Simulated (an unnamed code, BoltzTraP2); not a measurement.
# Strain and the band edges of LiLuS2 (invented, CuAu-ordered zincblende type)

Aim: how do the band edges of LiLuS2 (invented, CuAu-ordered zincblende type) move and split under small strains? The cell was relaxed beforehand at this level; its volume lies 18.1 % under that of the starting entry.

Program: the unnamed code. Level of theory: DFT PBEsol, scalar-relativistic, plane waves, PAW. Results are calculated unless marked as measured.

## Step 1: The starting structure

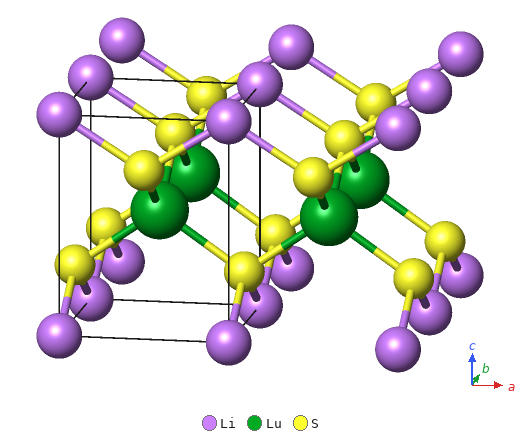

Start, viewed slightly off an axis; lithium purple, lutetium green, sulfur yellow. 2×2×1 cells are drawn. Some periodic images of atoms are drawn too.

Coordinates:

```cif
data_structure
_symmetry_space_group_name_H-M 'P-4m2'
_symmetry_Int_Tables_number 115
_cell_length_a 4.1580
_cell_length_b 4.1580
_cell_length_c 5.4721
_cell_angle_alpha 90.000
_cell_angle_beta 90.000
_cell_angle_gamma 90.000
_cell_volume 94.61
loop_
_atom_site_label
_atom_site_type_symbol
_atom_site_symmetry_multiplicity
_atom_site_Wyckoff_symbol
_atom_site_fract_x
_atom_site_fract_y
_atom_site_fract_z
_atom_site_occupancy
Li1 Li 1 a 0.00000 0.00000 0.00000 1
Lu1 Lu 1 c 0.50000 0.50000 0.50000 1
S1 S 2 g 0.00000 0.50000 0.23704 1
```

## Step 2: Tight relaxation

The runs that follow take small differences, which need a base closer to rest than an ordinary relaxation gives.

Contents of input.yaml:

```yaml
crystal:
  lattice:
    - [4.1579534622, 0.0, 0.0]
    - [0.0, 4.1579534622, 0.0]
    - [0.0, 0.0, 5.4721354679]
  atoms:
    - { symbol: Li, position: [0.0, 0.0, 0.0] }
    - { symbol: Lu, position: [0.5, 0.5, 0.5] }
    - { symbol: S, position: [0.0, 0.5, 0.2370356664] }
    - { symbol: S, position: [0.5, 0.0, 0.7629643336] }
kpoints:
  mp_grid: { grid: [6, 6, 4] }
hamiltonian:
  xc: pbesol
scf:
  occupations: { method: fixed }
output:
  forces: true
  stress: true
  eigenvalues: true
relax:
  adjacent_minimum: "off"
  f_tol: 0.001
  max_steps: 60
  cell: { stress_tol: 0.01 }
```

Command:

```
> dft run input.yaml --threads 2 --pin off --max-ram 5120MiB --backend cpu --events-out ev --progress --plain --runs-dir out
```

Numbers of over 12 decimals in the logs are rounded to 6 here.

The program printed:

```text
Engine: dft, aarch64-unknown-linux-gnu
Pseudopotentials: kind: paw
Pseudopotential: Li, paw, valence charge 3, recommended cutoff 420 eV (normal), Li.paw
Pseudopotential: Lu, paw, valence charge 25, recommended cutoff 420 eV (normal), Lu.paw
Pseudopotential: S, paw, valence charge 6, recommended cutoff 420 eV (normal), S.paw
Functional definition: PBEsol
  exchange = pbesol_x
[...]
F+E_penalty+E_count = -16590.74149117 eV   max|allowed force component| = 5.985e-5 eV/Å   (the final SCF, on the basis selected at the relaxed cell)
  cell:  # Å, volume = 94.6122 Å³
    - [4.158234, 0, 0.0]
    - [0, 4.158234, 0.0]
    - [0.0, 0.0, 5.471791]
  atoms:
    - { symbol: Li, position: [0, 0.0, 0] }
    - { symbol: Lu, position: [0.5, 0.5, 0.5] }
    - { symbol: S, position: [0, 0.5, 0.237131] }
    - { symbol: S, position: [0.5, 0, 0.762869] }
[key lines of the parts left out:]
SCF converged after 7 iterations
Free energy (F): -16590.741491 eV
Fermi energy:    4.560017 eV
P = ⅓ Tr σ = 0.0010 GPa (0.010 kbar)
```

Run time: 15 s. Hardware: 2 threads of Arm Neoverse V2, shared host; peak memory 0.38 GiB; 29 s of CPU time.

Little changed from the start: no atom moved by 0.005 Å and no cell edge by 0.1 %.

A gap read on the k-mesh alone can miss the band edges.

Numbers from this step:

* free energy: -16590.7415 eV
* pressure: 9.54e-4 GPa
* energy per atom: -4147.6854 eV
* volume per atom: 23.65 Å³
* VBM k: 0, -0.5, -0.5
* CBM k: -0.5, -0.5, 0
* gap on the ground-state mesh: 3.174 eV
* direct gap on the ground-state mesh: 3.520 eV

## Step 3: Curvature at the band edges

Central differences along 13 directions give the curvature at each extremum. Two step lengths are used, which the caption names.

Contents of input.yaml:

```yaml
crystal:
  lattice:
    - [4.1582338794, 0.0, 0.0]
    - [0.0, 4.1582338794, 0.0]
    - [0.0, 0.0, 5.4717907315]
  atoms:
    - { symbol: Li, position: [0.0, 0.0, 0.0] }
    - { symbol: Lu, position: [0.5, 0.5, 0.5] }
    - { symbol: S, position: [0.0, 0.5, 0.2371314597] }
    - { symbol: S, position: [0.5, 0.0, 0.7628685403] }
kpoints:
  mp_grid: { grid: [6, 6, 4] }
hamiltonian:
  xc: pbesol
scf:
  occupations: { method: gaussian, width: 0.01 }
  n_extra_bands: 10
output:
  eigenvalues: true
  eigenstates:
    kpoints:
      - [0.392857143, -0.5, 0.0]
      - [0.398151571, -0.5, 0.0]
      - [0.392857143, -0.494705572, 0.0]
      - [0.392857143, -0.5, 0.0069669]
      - [0.396600869, -0.496256274, 0.0]
      - [0.396600869, -0.503743726, 0.0]
      - [0.396600869, -0.5, 0.004926342]
      - [0.396600869, -0.5, -0.004926342]
      [... 204 more points cut here ...]
checkpoint:
  read: start.run
  write: ck
  compress: false
  write_wavefunctions: false
  write_every: 100000
```

The program printed:

```text
Warning: checkpoint.read: basis.xc_grid differs: saved 2, current 1 (points along each axis for each point of the dense box; where the key is left out runs that use forces, runs that use the stress, dielectric runs by a finite field, finite-displacement phonons, runs of phonons.displacement_patterns under a GGA or a meta-GGA, phonons by method: dfpt, dielectric runs by the response, runs on support functions, runs on [...]
[...]
--- Band table (eV; the first three rows and the last of 30) ---
  k-point 0: bands = [... 16 lower, 3.5309, 3.9819, 4.2184, 4.2184, 8.1838, 8.3195, 9.0181, 9.6638, ... 6 higher]
  k-point 1: bands = [... 16 lower, 3.3793, 3.5807, 4.4027, 4.4027, 8.1972, 9.3240, 9.4188, 9.6891, ... 6 higher]
  k-point 2: bands = [... 16 lower, 3.2689, 3.2689, 4.5468, 4.5468, 8.5169, 9.7150, 9.9858, 10.1288, ... 6 higher]
  k-point 29: bands = [... 16 lower, 3.1822, 3.5464, 3.8492, 3.8492, 8.2900, 8.2900, 9.7066, 10.0688, ... 6 higher]
[key lines of the parts left out:]
SCF converged after 2 iterations
Free energy (F): -16590.741570 eV
Fermi energy:    6.146916 eV
```

The job ended after 23 s (2 threads; peak memory 0.53 GiB; 46 s of CPU time).

This step gave:

* free energy: -16590.7416 eV
* gap: 3.140 eV
* least direct gap at the extrema: 3.501 eV

Principal masses from central differences at 0.008 and 0.03 1/Å; none where several bands meet, where no mass tensor could be fitted or where the gap at the point is too small for a parabola. Band extrema:

```tsv
band	point	k1	k2	k3	valleys in the zone	degeneracy	E - E_VBM (eV)	direct gap there (eV)	m1 (m_e)	m2 (m_e)	m3 (m_e)	DOS mass of one valley (m_e)	conductivity mass (m_e)	non-parabolicity (1/eV)
conduction	(0.39,-0.5,0)	0.3929	-0.5	0	4	1	3.14	3.501	0.767	0.884	1.18	0.927	0.913	-
conduction	Γ-Z 0.25	0	0	0.1249	2	1	3.528	3.809	0.501	0.501	0.611	0.535	0.533	-
valence	R	0	-0.5	-0.5	2	1	0	4.638	1.02	1.17	2.17	1.37	1.31	-
valence	Z	0	0	-0.5	1	2	-0.0132	3.97	-	-	-	-	-	-
```

The refined gap is 3.140 eV, 33 meV under the value on the ground-state mesh, which misses an extremum. Spin–orbit coupling is left out, and with these heavy atoms it can move the edges and change the masses.

## Step 4: Strained cell: uniform, +0.5 %

Uniform scaling of the cell gives the volume potentials and the stiffness against it.

The cell differs from the one that the last finished run ended in (a 4.158 → 4.179 Å, b 4.158 → 4.179 Å, c 5.472 → 5.499 Å).

Contents of input.yaml:

```yaml
crystal:
  lattice:
    - [4.1790250488, 0.0, 0.0]
    - [0.0, 4.1790250488, 0.0]
    - [0.0, 0.0, 5.4991496852]
  atoms:
    - { symbol: Li, position: [0.0, 0.0, 0.0] }
    - { symbol: Lu, position: [0.5, 0.5, 0.5] }
    - { symbol: S, position: [0.0, 0.5, 0.2371314597] }
    - { symbol: S, position: [0.5, 0.0, 0.7628685403] }
kpoints:
  mp_grid: { grid: [4, 4, 4] }
hamiltonian:
  xc: pbesol
scf:
  occupations: { method: gaussian, width: 0.01 }
  n_extra_bands: 7
output:
  forces: true
  stress: true
  eigenvalues: true
  eigenstates:
    kpoints:
      - [-0.392857143, 0.5, 0.0]
      - [0.5, -0.392857143, 0.0]
      - [0.0, 0.0, -0.12487328]
      - [0.0, 0.5, 0.5]
      - [0.5, 0.0, 0.5]
  write_potential: true
  volumetric_format: npy
relax:
  adjacent_minimum: "off"
  f_tol: 0.002
  max_steps: 30
```

The program printed:

```text
[...]
k-point 17: bands = [... 16 lower, 3.0584, 3.4363, 3.7226, 3.7226, 8.1391, 8.1391, 9.5255, 9.8664, ... 3 higher]
--- Relaxed structure (4 steps of the walk, 4 accepted, 0 SCFs on fresh bases) ---
  F+E_penalty+E_count = -16590.73744200 eV   max|allowed force component| = 2.387e-4 eV/Å
  atoms:
    - { symbol: Li, position: [0, 0.0, 0.0] }
    - { symbol: Lu, position: [0.5, 0.5, 0.5] }
    - { symbol: S, position: [0, 0.5, 0.239184] }
    - { symbol: S, position: [0.5, 0.0, 0.760816] }
[key lines of the parts left out:]
SCF converged after 4 iterations
Free energy (F): -16590.737442 eV
Fermi energy:    5.999977 eV
P = ⅓ Tr σ = -0.5736 GPa (-5.736 kbar)
```

Wall time 10 s (2 threads); peak memory 0.36 GiB; 19 s of CPU time.

The steps of the relaxation:

```tsv
step	energy less that of the first step (eV)	largest force component (eV/Å)
1	0.0000	0.0904
2	-0.0008	0.0369
3	-0.0010	0.0002
4	-0.0010	0.0002
```

The run keeps the 8 symmetry operations that it works with, so distortions that break them were not tested.

The atoms that moved most (Å):

```tsv
atom	dx	dy	dz	length
S4	0.000	0.000	-0.011	0.011
S3	0.000	0.000	0.011	0.011
```

The relaxed structure:

```xyz
4
Lattice="4.1790 0.0000 0.0000 0.0000 4.1790 0.0000 0.0000 0.0000 5.4991" Properties=species:S:1:pos:R:3 pbc="T T T"
Li    0.0000    0.0000    0.0000
Lu    2.0895    2.0895    2.7496
S     0.0000    2.0895    1.3153
S     2.0895    0.0000    4.1838
```

From the run's Fermi level; bands 1 to 20 are filled. Levels at the listed points:

```tsv
k1	k2	k3	band 18 (eV)	band 19 (eV)	band 20 (eV)	band 21 (eV)	band 22 (eV)	band 23 (eV)
-0.3929	0.5	0	-2.199	-2.082	-1.937	1.559	1.729	3.253
0.5	-0.3929	0	-2.199	-2.082	-1.937	1.559	1.729	3.253
0	0	-0.1249	-2.279	-1.855	-1.855	1.952	2.556	2.963
0	0.5	0.5	-2.312	-1.917	-1.582	3.056	3.289	3.521
0.5	0	0.5	-2.312	-1.917	-1.582	3.056	3.289	3.521
```

The pressure is -0.57 GPa.

First to last step the energy falls by 0.001 eV; the largest move, 0.011 Å, is that of S4 and 1 other atom alike.

## Step 5: Strained cell: uniform, -0.5 %

The same strain reversed: the difference of the two runs gives the linear term.

The cell differs from the one that the last finished run ended in (a 4.179 → 4.137 Å, b 4.179 → 4.137 Å, c 5.499 → 5.444 Å).

Changes to input.yaml since step 4:

```diff
@@ -2,5 +2,5 @@
   lattice:
-    - [4.1790250488, 0.0, 0.0]
-    - [0.0, 4.1790250488, 0.0]
-    - [0.0, 0.0, 5.4991496852]
+    - [4.13744271, 0.0, 0.0]
+    - [0.0, 4.13744271, 0.0]
+    - [0.0, 0.0, 5.4444317779]
   atoms:
```

The program printed:

```text
[...]
Crystal: 4 atoms, lattice volume = 93.200 Å³
Basis set: ecut = 420 eV, 1827 PW (Γ), exchange–correlation on 60×60×80 points (8 copies of the dense FFT grid, shifted against one another)
Bands: 27, of which v1, the nominal top of the filled ones, is band 20 counted from 1 (19 counted from 0)
Symmetry: 8 space group operations
[...]
k-point 17: bands = [... 16 lower, 3.3093, 3.6608, 3.9795, 3.9795, 8.4451, 8.4451, 9.8930, 10.2494, ... 3 higher]
--- Relaxed structure (4 steps of the walk, 4 accepted, 0 SCFs on fresh bases) ---
  F+E_penalty+E_count = -16590.73732369 eV   max|allowed force component| = 7.897e-5 eV/Å
  atoms:
    - { symbol: Li, position: [0, 0.0, 0] }
    - { symbol: Lu, position: [0.5, 0.5, 0.500000] }
    - { symbol: S, position: [0, 0.5, 0.235056] }
    - { symbol: S, position: [0.5, 0.0, 0.764944] }
[key lines of the parts left out:]
SCF converged after 4 iterations
Free energy (F): -16590.737324 eV
Fermi energy:    6.298702 eV
P = ⅓ Tr σ = 0.6186 GPa (6.186 kbar)
```

Run time: 9.2 s. Hardware: 2 threads; peak memory 0.36 GiB.

Step by step:

```tsv
step	energy less that of the first step (eV)	largest force component (eV/Å)
1	0.0000	0.0966
2	-0.0010	0.0321
3	-0.0011	0.0000
4	-0.0011	0.0001
```

The run keeps the 8 symmetry operations that it works with, so distortions that break them were not tested.

The atoms that moved most (Å):

```tsv
atom	dx	dy	dz	length
S3	0.000	0.000	-0.011	0.011
S4	0.000	0.000	0.011	0.011
```

The relaxed structure:

```
Li Lu S
1.0
     4.13744    0.00000    0.00000
     0.00000    4.13744    0.00000
     0.00000    0.00000    5.44443
Li Lu S
1 1 2
Direct
  0.00000 0.00000 0.00000
  0.50000 0.50000 0.50000
  0.00000 0.50000 0.23506
  0.50000 0.00000 0.76494
```

From the run's Fermi level; bands 1 to 20 are filled. Levels at the listed points:

```tsv
k1	k2	k3	band 18 (eV)	band 19 (eV)	band 20 (eV)	band 21 (eV)	band 22 (eV)	band 23 (eV)
-0.3929	0.5	0	-2.263	-2.056	-1.957	1.547	1.741	3.218
0.5	-0.3929	0	-2.263	-2.056	-1.957	1.547	1.741	3.218
0	0	-0.1249	-2.283	-1.88	-1.88	1.923	2.601	2.947
0	0.5	0.5	-2.302	-1.946	-1.592	3.045	3.355	3.546
0.5	0	0.5	-2.302	-1.946	-1.592	3.045	3.355	3.546
```

The pressure is 0.62 GPa.

First to last step the energy falls by 0.001 eV; the largest move, 0.011 Å, is that of S3 and 1 other atom alike.

## Step 6: Strained cell: along x, +0.5 %

A stretch along x gives the potentials and stresses for that axis.

The cell differs from the one that the last finished run ended in (a 4.137 → 4.179 Å, b 4.137 → 4.158 Å, c 5.444 → 5.472 Å).

Changes to input.yaml since step 5:

```diff
@@ -2,5 +2,5 @@
   lattice:
-    - [4.13744271, 0.0, 0.0]
-    - [0.0, 4.13744271, 0.0]
-    - [0.0, 0.0, 5.4444317779]
+    - [4.1790250488, 0.0, 0.0]
+    - [0.0, 4.1582338794, 0.0]
+    - [0.0, 0.0, 5.4717907315]
   atoms:
```

The program printed:

```text
[...]
Crystal: 4 atoms, lattice volume = 95.085 Å³
Basis set: ecut = 420 eV, 1851 PW (Γ), exchange–correlation on 60×60×80 points (8 copies of the dense FFT grid, shifted against one another)
Bands: 27, of which v1, the nominal top of the filled ones, is band 20 counted from 1 (19 counted from 0)
Symmetry: 4 space group operations
[...]
k-point 26: bands = [... 16 lower, 3.1382, 3.5107, 3.8023, 3.8120, 8.2375, 8.2538, 9.6358, 9.9963, ... 3 higher]
--- Relaxed structure (4 steps of the walk, 4 accepted, 0 SCFs on fresh bases) ---
  F+E_penalty+E_count = -16590.73957508 eV   max|allowed force component| = 1.582e-3 eV/Å
  atoms:
    - { symbol: Li, position: [0.0, 0, -0.000451514] }
    - { symbol: Lu, position: [0.5, 0.500000, 0.499349] }
    - { symbol: S, position: [0.0, 0.500000, 0.238276] }
    - { symbol: S, position: [0.5, 0, 0.762827] }
[key lines of the parts left out:]
SCF converged after 5 iterations
Free energy (F): -16590.739575 eV
Fermi energy:    6.105214 eV
P = ⅓ Tr σ = -0.2120 GPa (-2.120 kbar)
```

The job ended after 16 s (2 threads; peak memory 0.37 GiB; 32 s of CPU time).

Relaxation path:

```tsv
step	energy less that of the first step (eV)	largest force component (eV/Å)
1	0.0000	0.0691
2	-0.0002	0.0332
3	-0.0003	0.0032
4	-0.0003	0.0016
```

The run keeps the 4 symmetry operations that it works with, so distortions that break them were not tested.

Final coordinates:

```xyz
4
Lattice="4.1790 0.0000 0.0000 0.0000 4.1582 0.0000 0.0000 0.0000 5.4718" Properties=species:S:1:pos:R:3 pbc="T T T"
Li    0.0000    0.0000   -0.0025
Lu    2.0895    2.0791    2.7323
S     0.0000    2.0791    1.3038
S     2.0895    0.0000    4.1740
```

From the run's Fermi level; bands 1 to 20 are filled. Levels at the listed points:

```tsv
k1	k2	k3	band 18 (eV)	band 19 (eV)	band 20 (eV)	band 21 (eV)	band 22 (eV)	band 23 (eV)
-0.3929	0.5	0	-2.23	-2.074	-1.947	1.552	1.724	3.241
0.5	-0.3929	0	-2.215	-2.085	-1.944	1.544	1.725	3.243
0	0	-0.1249	-2.284	-1.887	-1.857	1.937	2.561	2.957
0	0.5	0.5	-2.313	-1.948	-1.593	3.017	3.334	3.524
0.5	0	0.5	-2.313	-1.926	-1.576	3.067	3.271	3.521
```

From the first step to the last the energy fell by 0.000 eV, and the largest move was 0.006 Å (S3).

## Step 7: Strained cell: along x, -0.5 %

The opposite sign, so that central differences cancel the even orders.

The cell differs from the one that the last finished run ended in (a 4.179 → 4.137 Å).

Changes to input.yaml since step 6:

```diff
@@ -2,3 +2,3 @@
   lattice:
-    - [4.1790250488, 0.0, 0.0]
+    - [4.13744271, 0.0, 0.0]
     - [0.0, 4.1582338794, 0.0]
```

The program printed:

```text
[...]
Crystal: 4 atoms, lattice volume = 94.139 Å³
Basis set: ecut = 420 eV, 1827 PW (Γ), exchange–correlation on 60×60×80 points (8 copies of the dense FFT grid, shifted against one another)
Bands: 27, of which v1, the nominal top of the filled ones, is band 20 counted from 1 (19 counted from 0)
Symmetry: 4 space group operations
[...]
k-point 26: bands = [... 16 lower, 3.2279, 3.5841, 3.8877, 3.8974, 8.3274, 8.3437, 9.7763, 10.1374, ... 3 higher]
--- Relaxed structure (4 steps of the walk, 4 accepted, 0 SCFs on fresh bases) ---
  F+E_penalty+E_count = -16590.73950668 eV   max|allowed force component| = 1.432e-3 eV/Å
  atoms:
    - { symbol: Li, position: [0.0, 0.0, 0.000483826] }
    - { symbol: Lu, position: [0.5, 0.5, 0.500639] }
    - { symbol: S, position: [0.0, 0.5, 0.235941] }
    - { symbol: S, position: [0.5, 0.0, 0.762936] }
[key lines of the parts left out:]
SCF converged after 5 iterations
Free energy (F): -16590.739507 eV
Fermi energy:    6.200293 eV
P = ⅓ Tr σ = 0.2202 GPa (2.202 kbar)
```

Wall time 15 s (2 threads); peak memory 0.37 GiB; 29 s of CPU time.

Step by step:

```tsv
step	energy less that of the first step (eV)	largest force component (eV/Å)
1	0.0000	0.0720
2	-0.0003	0.0313
3	-0.0004	0.0034
4	-0.0004	0.0014
```

Forces are held to the 4 operations that the run works with; a distortion that breaks them can't arise in this run.

The relaxed structure:

```xyz
4
Lattice="4.1374 0.0000 0.0000 0.0000 4.1582 0.0000 0.0000 0.0000 5.4718" Properties=species:S:1:pos:R:3 pbc="T T T"
Li    0.0000    0.0000    0.0026
Lu    2.0687    2.0791    2.7394
S     0.0000    2.0791    1.2910
S     2.0687    0.0000    4.1746
```

From the run's Fermi level; bands 1 to 20 are filled. Levels at the listed points:

```tsv
k1	k2	k3	band 18 (eV)	band 19 (eV)	band 20 (eV)	band 21 (eV)	band 22 (eV)	band 23 (eV)
-0.3929	0.5	0	-2.24	-2.076	-1.957	1.545	1.735	3.221
0.5	-0.3929	0	-2.256	-2.066	-1.96	1.552	1.735	3.219
0	0	-0.1249	-2.289	-1.887	-1.857	1.933	2.58	2.944
0	0.5	0.5	-2.311	-1.923	-1.59	3.076	3.3	3.533
0.5	0	0.5	-2.312	-1.947	-1.608	3.025	3.366	3.537
```

## Step 8: Strained cell: along z, +0.5 %

A stretch along z gives the potentials and stresses for that axis.

The cell differs from the one that the last finished run ended in (a 4.137 → 4.158 Å, c 5.472 → 5.499 Å).

Changes to input.yaml since step 7:

```diff
@@ -2,5 +2,5 @@
   lattice:
-    - [4.13744271, 0.0, 0.0]
+    - [4.1582338794, 0.0, 0.0]
     - [0.0, 4.1582338794, 0.0]
-    - [0.0, 0.0, 5.4717907315]
+    - [0.0, 0.0, 5.4991496852]
   atoms:
```

The program printed:

```text
[...]
Crystal: 4 atoms, lattice volume = 95.085 Å³
Basis set: ecut = 420 eV, 1843 PW (Γ), exchange–correlation on 60×60×80 points (8 copies of the dense FFT grid, shifted against one another)
Bands: 27, of which v1, the nominal top of the filled ones, is band 20 counted from 1 (19 counted from 0)
Symmetry: 8 space group operations
[...]
--- Relaxed structure (3 steps of the walk, 3 accepted, 0 SCFs on fresh bases) ---
  F+E_penalty+E_count = -16590.73973513 eV   max|allowed force component| = 5.409e-5 eV/Å
  atoms:
    - { symbol: Li, position: [0, 0.0, 0.0] }
    - { symbol: Lu, position: [0.500000, 0.500000, 0.500000] }
    - { symbol: S, position: [0, 0.500000, 0.237932] }
    - { symbol: S, position: [0.500000, 0.0, 0.762068] }
[key lines of the parts left out:]
SCF converged after 5 iterations
Free energy (F): -16590.739735 eV
Fermi energy:    6.092896 eV
P = ⅓ Tr σ = -0.1613 GPa (-1.613 kbar)
```

Run time: 8.1 s. Hardware: 2 threads; peak memory 0.36 GiB; 16 s of CPU time.

From the run's Fermi level; bands 1 to 20 are filled. Levels at the listed points:

```tsv
k1	k2	k3	band 18 (eV)	band 19 (eV)	band 20 (eV)	band 21 (eV)	band 22 (eV)	band 23 (eV)
-0.3929	0.5	0	-2.223	-2.074	-1.95	1.561	1.74	3.232
0.5	-0.3929	0	-2.223	-2.074	-1.95	1.561	1.74	3.232
0	0	-0.1249	-2.283	-1.853	-1.853	1.952	2.572	2.95
0	0.5	0.5	-2.309	-1.914	-1.595	3.065	3.321	3.535
0.5	0	0.5	-2.309	-1.914	-1.595	3.065	3.321	3.535
```

(Continued in part 2 of 2.)

[Launcher and loader lines and one remark on files are left out of these logs.]

[Logs are printed without paths, hosts, clocks, repeated set-up lines and the standing remarks that a program may print on its own settings, such as how far it seeks lower states.]

[Hosts, paths, dates, database ids (printed as entryN), source tags and the programs' standing remarks are cut or masked in the printed files.]
